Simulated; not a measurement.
# Band structure of MoBr₂

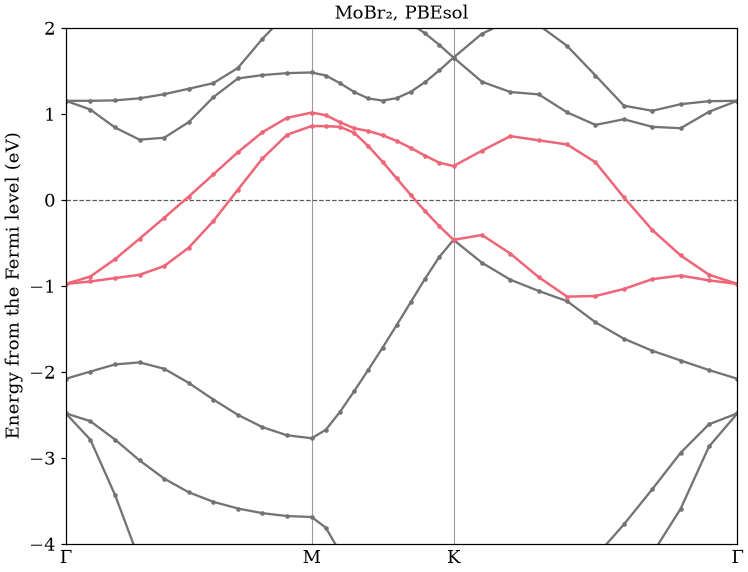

A single layer of MoBr₂ with a hexagonal cell, 3.5 Å from its lowest to its highest nuclei; a = 3.298 Å in the plane. These bands were computed with PBEsol (a plane-wave cutoff of 420 eV and 9 × 9 × 1 k-points). Dots are the computed points. Zero is the Fermi level.

Two bands cross the Fermi level on these lines, so there is no gap. The lowest of them runs from −1.13 eV between K and Γ (about 40 % of the way from K) to 0.86 eV at M. Another, higher up, runs from −0.98 eV at Γ to 1.01 eV at M. Spin–orbit coupling isn't included.

Measured cost: 4.3 s on 8 threads of Arm Neoverse V2, shared host (SCF and bands, PBEsol, MoBr2, 3 atoms, k-mesh 9×9×1, cutoff 420 eV).
